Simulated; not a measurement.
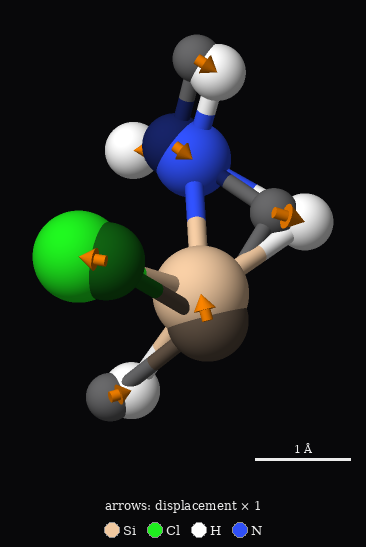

This is a saddle-point search of SiNH4Cl (coarse preliminary run). The starting structure is drawn faded, the final one solid; orange arrows show the displacements, at their true length. The two geometries are superimposed by the best rigid fit.

A ball-and-stick model, seen from a free direction.

The reaction that was planned forms Si1–H3, Si1–N4 and breaks H3–N4 (atoms numbered from 1 in input order).

Theory: RKS PBE0-D4/def2-SVP.

The input:
```yaml
crystal:
  periodic: [false, false, false]
  atoms:
    - {symbol: Si, position_ang: [-0.655686, -0.648899, -0.855443]}
    - {symbol: Cl, position_ang: [1.003841, -1.833766, -1.329390]}
    - {symbol: H, position_ang: [-0.334342, 0.831905, -0.469182]}
    - {symbol: N, position_ang: [0.346159, 0.691375, 0.682334]}
    - {symbol: H, position_ang: [-1.353359, -1.459292, 0.217035]}
    - {symbol: H, position_ang: [1.205848, 1.175401, 0.420803]}
    - {symbol: H, position_ang: [-0.212661, 1.243176, 1.333844]}
basis:
  gaussian: {orbitals: def2-SVP}
hamiltonian: {xc: pbe0, dispersion: d4}
saddle:
  f_tol: 0.03
  max_steps: 150
  mode_guess:
    - [0.6463, 1.5367, 0.9237]
    - [0.0000, 0.0000, 0.0000]
    - [-0.7115, -0.8425, -1.1032]
    - [0.0651, -0.6942, 0.1795]
    - [0.0000, 0.0000, 0.0000]
    - [0.0000, 0.0000, 0.0000]
    - [0.0000, 0.0000, 0.0000]
```

### Atoms of which element are displaced furthest, and by how much?

Hydrogen: up to 0.64 Å, against 0.31 Å for chlorine.

### What happened in the run?

H7 moves most after the best rigid fit: 0.64 Å. Largest moves by element: H 0.64 Å, Cl 0.31 Å, Si 0.29 Å, N 0.24 Å. Near-neighbour distances that change, for instance: Si1–N4 2.273 → 1.873 Å, Si1–H3 1.564 → 1.632 Å, H3–N4 1.345 → 1.381 Å, Si1–H5 1.514 → 1.501 Å. Bond angles that change, for instance: Cl2–Si1–H3 115.4° → 140.2°, H3–Si1–H5 115.2° → 108.9°. The search converged after 19 steps with a largest force component of 0.00023 eV/Å and a curvature of −15.18 eV/Å² along the mode that it followed. The run took of the order of 2.4 core-minutes on a shared host.
